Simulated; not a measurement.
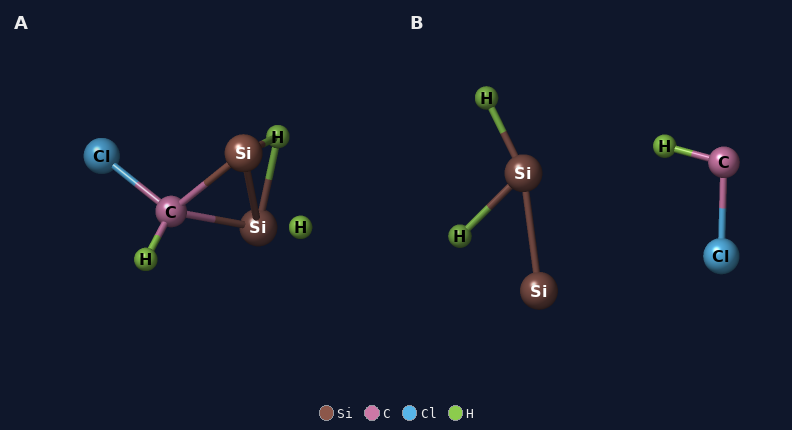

2 stationary structures of one formula. Geometries: PBE0-D4/def2-TZVP. Electronic energies: PBE-D4/def2-TZVPP, without zero-point energy. No frequency run is at hand to confirm each as a minimum. Each is one conformer, not always the lowest.

Question: Which structure is the most stable?

Answer: A is lowest (Cs); B lies 449.1 kJ/mol above it (Cs).

Give E(B) − E(A) in kJ/mol at these levels too: RHF-CCSD(T) (frozen core)/def2-TZVPP; PBE0-D4/def2-TZVPP; B3LYP-D4/def2-TZVPP; PBE0-D4/def2-TZVP; r2SCAN-D4/def2-TZVPP; ωB97M-V/def2-TZVPP; PBE-D4/def2-TZVPP.

| level | E(B) − E(A) (kJ/mol) |
| --- | --- |
| RHF-CCSD(T) (frozen core)/def2-TZVPP | +436.6 |
| PBE0-D4/def2-TZVPP | +471.1 |
| B3LYP-D4/def2-TZVPP | +440.6 |
| PBE0-D4/def2-TZVP | +471.3 |
| r2SCAN-D4/def2-TZVPP | +456.5 |
| ωB97M-V/def2-TZVPP | +466.7 |
| PBE-D4/def2-TZVPP | +449.1 |

Cost: 14 timed runs behind this (inputs of 7 atoms) needed 3 to 65 s of wall time each (median 7.5 s), on 2 threads of Arm Neoverse V2. The hosts were shared, so the times are rough. The program was a development build.
